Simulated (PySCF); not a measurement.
**C6H8N2O: NMR shielding calculation**

The run: NMR shielding calculation of C6H8N2O, SMILES CNc1ccc[n+]([O-])c1. Method and program: GIAO PBE0/pcSseg-1 NMR shielding, non-relativistic, IEF-PCM cyclohexane (PySCF 2.14.0).

The geometry comes from this level: PBE0-D3(BJ)/def2-SVP. It belongs to a series of runs on one base structure; here: solvent cyclohexane. Figures and captions count atoms from 1; the log counts them from 0 in places.

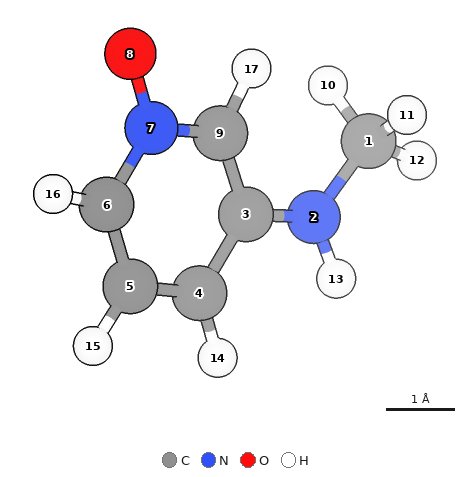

Fig. 1: The structure (ball-and-stick view, seen at a tilt; atoms are numbered from 1 in the order of the input). Bond lengths as drawn: C–C 1.38 to 1.41 Å, C–H 1.09 to 1.11 Å, C–N 1.37 to 1.43 Å, H–N 1.01 Å and N–O 1.25 Å.

## The input
```
{"job": {"kind": "nmr", "xc": "PBE0", "basis": "pcSseg-1", "solvent": "cyclohexane", "pop": true}, "charge": 0, "multiplicity": 1}
C     -2.490139     0.764397    -0.269172
N     -1.627611    -0.379569    -0.311344
C     -0.293452    -0.330167    -0.025106
C      0.524705    -1.466363    -0.197514
C      1.868017    -1.365435     0.128033
C      2.408921    -0.187336     0.612962
N      1.620945     0.917677     0.779798
O      2.101271     1.987104     1.216032
C      0.293268     0.843479     0.457675
H     -2.516273     1.209681     0.739721
H     -2.190799     1.558999    -0.979157
H     -3.513792     0.454703    -0.516513
H     -1.948236    -1.195265    -0.811119
H      0.101729    -2.400394    -0.572162
H      2.530030    -2.225302     0.007538
H      3.449789    -0.034078     0.890151
H     -0.233755     1.780259     0.621313
```

The first line tells a small driver script what to run in PySCF; the rest is the geometry in Å.

Launched with:
```bash
OMP_NUM_THREADS=1 python <driver script> task.json out
```

## Output
```
coarse grid: 14688 points
cycle   1  E = -417.3910314696  dE =  1.777e+00  |g| = 8.617e-01  |ddm| = 3.991e+00
cycle   2  E = -416.8285385173  dE =  5.625e-01  |g| = 1.862e+00  |ddm| = 2.960e+00
cycle   3  E = -417.5093644043  dE = -6.808e-01  |g| = 3.171e-01  |ddm| = 2.499e+00
cycle   4  E = -417.5302346766  dE = -2.087e-02  |g| = 1.368e-01  |ddm| = 4.175e-01
cycle   5  E = -417.5339926973  dE = -3.758e-03  |g| = 4.301e-02  |ddm| = 1.414e-01
cycle   6  E = -417.5344368251  dE = -4.441e-04  |g| = 9.419e-03  |ddm| = 4.980e-02
cycle   7  E = -417.5344562713  dE = -1.945e-05  |g| = 3.958e-03  |ddm| = 1.133e-02
cycle   8  E = -417.5344599420  dE = -3.671e-06  |g| = 6.077e-04  |ddm| = 3.695e-03
final grid: 143416 points
cycle   9  E = -417.5940816128  dE = -2.790e-05  |g| = 1.261e-02  |ddm| = 4.431e-02
cycle  10  E = -417.5939920825  dE =  8.953e-05  |g| = 2.457e-02  |ddm| = 3.492e-02
cycle  11  E = -417.5941131160  dE = -1.210e-04  |g| = 3.070e-03  |ddm| = 2.636e-02
cycle  12  E = -417.5941151265  dE = -2.010e-06  |g| = 4.633e-04  |ddm| = 2.968e-03
cycle  13  E = -417.5941151601  dE = -3.364e-08  |g| = 2.260e-04  |ddm| = 4.517e-04
cycle  14  E = -417.5941151719  dE = -1.178e-08  |g| = 4.658e-05  |ddm| = 2.262e-04
cycle  15  E = -417.5941151724  dE = -4.592e-10  |g| = 2.112e-05  |ddm| = 5.921e-05
```

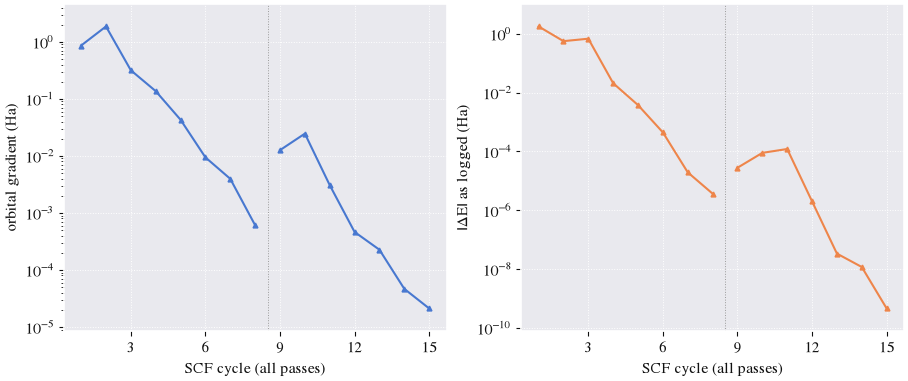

Fig. 2: Convergence of the self-consistent field: orbital gradient and size of the energy change against the SCF cycle. The dotted line marks the change from a coarse to the final integration grid. The first 8 cycles use a coarse grid, the final grid takes over at cycle 9, and the field converges after 15 cycles in all.

```
converged SCF energy = -417.5941151724

GIAO shielding tensors (ppm)
atom      isotropic    diamagn.    paramagn.     s11        s22        s33       span
  0 C      155.133     243.747     -88.614    131.347    150.771    183.281     51.934
  1 N      192.478     326.483    -134.005    154.906    177.413    245.116     90.209
  2 C       33.267     255.539    -222.272    -44.751      0.389    144.162    188.913
  3 C       75.822     253.678    -177.856     -4.055     66.091    165.429    169.484
  4 C       53.343     256.542    -203.198    -57.990     46.733    171.288    229.278
  5 C       51.197     246.487    -195.290    -24.749     55.213    123.127    147.875
  6 N      -78.210     318.115    -396.326   -212.661   -157.538    135.568    348.229
  7 O     -108.579     399.512    -508.091   -349.696   -139.999    163.957    513.653
  8 C       58.363     250.036    -191.674    -14.485     65.289    124.284    138.769
  9 H       28.523      28.463       0.060     24.806     25.987     34.778      9.972
 10 H       28.634      28.537       0.096     24.677     25.984     35.240     10.563
 11 H       28.324      26.527       1.797     23.608     26.683     34.683     11.075
 12 H       28.034      34.742      -6.708     18.630     28.917     36.554     17.923
 13 H       25.223      32.053      -6.830     22.112     25.280     28.277      6.166
 14 H       24.320      28.649      -4.329     21.708     24.417     26.834      5.126
 15 H       23.737      28.761      -5.024     20.905     24.235     26.071      5.166
 16 H       23.848      31.848      -8.000     20.025     22.567     28.952      8.926
```

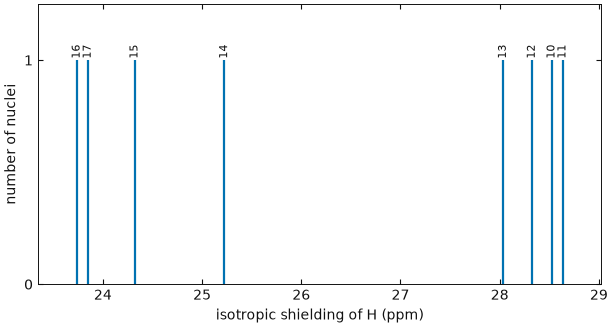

Fig. 3: Isotropic shieldings of the hydrogen nuclei in this fixed geometry, labelled by atom number; shielding grows to the right, so chemical shift grows to the left. The least shielded is H16 (23.7 ppm), the most shielded H11 (28.6 ppm).

## Summary

- outcome: converged
- total energy: −417.594115 hartree
- HOMO: −5.94 eV
- LUMO: −0.90 eV
- dipole moment: 6.27 D
- isotropic shielding, C: 33.3 to 155.1 ppm
- isotropic shielding, N: −78.2 to 192.5 ppm
- isotropic shielding, O: −108.6 ppm
- isotropic shielding, H: 23.7 to 28.6 ppm
- hardware: 1 CPU thread, shared host
- wall time: 71 s
- peak memory: 0.99 GiB

Hardware: one thread of Intel Xeon Platinum 8488C. The machine was shared with other jobs.
